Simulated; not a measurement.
# Layer-resolved density of states of Cl/Al(100)

The density of states of Cl/Al(100), projected onto the atoms of each layer (PBE, 5 × 5 k-points in the plane). Symbols along the top name the layers, the dashed line is the Fermi level. The brightest or darkest 1 % of values share one colour.

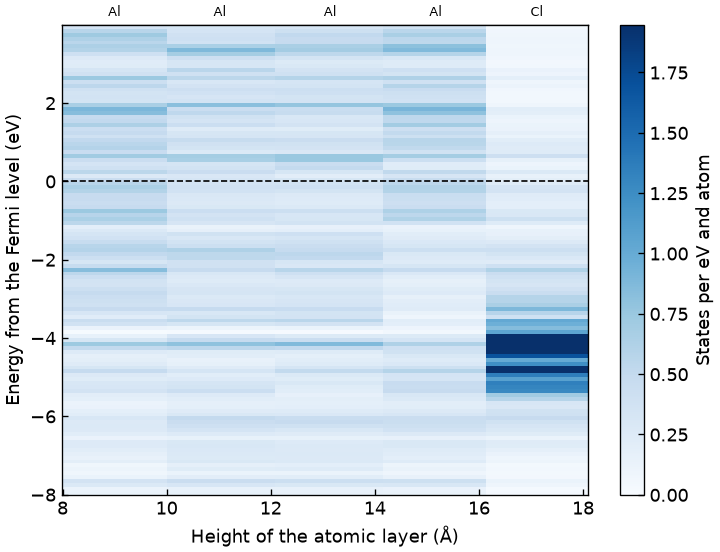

The filled Cl states in this window gather around −4.3 eV: 56 % of them lie within 0.75 eV of it. Within 1 eV of the Fermi level the Al layer at 9.0 Å has the most states, 0.53 per eV and atom, and the Cl layer at 17.1 Å the fewest, 0.25. There is one Cl atom to 16.4 Å² of surface. Cl sits on the upper face alone, in hollows; whether it would rather sit elsewhere isn't told here. The lower face is bare.

Unless a measurement is named, the values are calculated.

Run time: 78 s on 4 threads of Arm Neoverse V1, shared host (relaxation of atoms and DOS, PBE, Al8Cl, 18 atoms, k-mesh 5×5×1, cutoff 420 eV).
